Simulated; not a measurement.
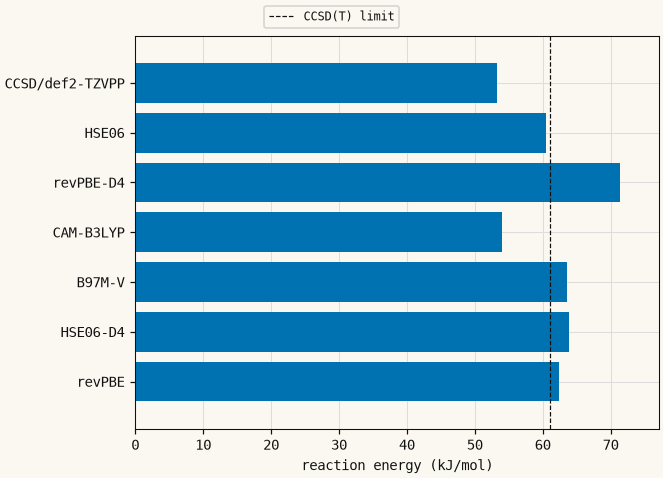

Electronic reaction energy of BH₂SeCl (ClB[SeH]) + H₂ ([H][H]) → BH₃Se (B[SeH]) + HCl (Cl) (SMILES in brackets) at several levels (functionals in def2-TZVPP unless a basis is named), isolated molecules at PBE0-D4 triple-zeta geometries, minima by their frequencies, no zero-point or thermal terms. The line is frozen-core CCSD(T) at the basis limit (MP2 extrapolated from triple and quadruple zeta, plus CCSD(T) less MP2 in a smaller set). No dispersion term is added to HSE06, CAM-B3LYP and revPBE. The distance of CCSD/def2-TZVPP to the limit includes basis error.

### Which level comes closest to the line (CCSD(T) limit), and which misses most?

Closest HSE06 (60.5 kJ/mol), against 61.0 kJ/mol; farthest revPBE-D4 (71.4 kJ/mol).

### Give the values.

```csv
level,kJ/mol,less CCSD(T) limit
CCSD/def2-TZVPP,53.3,−7.7
HSE06,60.5,−0.5
revPBE-D4,71.4,10.4
CAM-B3LYP,54.1,−7.0
B97M-V,63.6,2.6
HSE06-D4,63.8,2.8
revPBE,62.4,1.4
CCSD(T) limit,61.0,0.0
```

Caveats: no scalar relativity up to krypton; outer-core shells are correlated without core-valence functions, which makes the correlated values less sure.
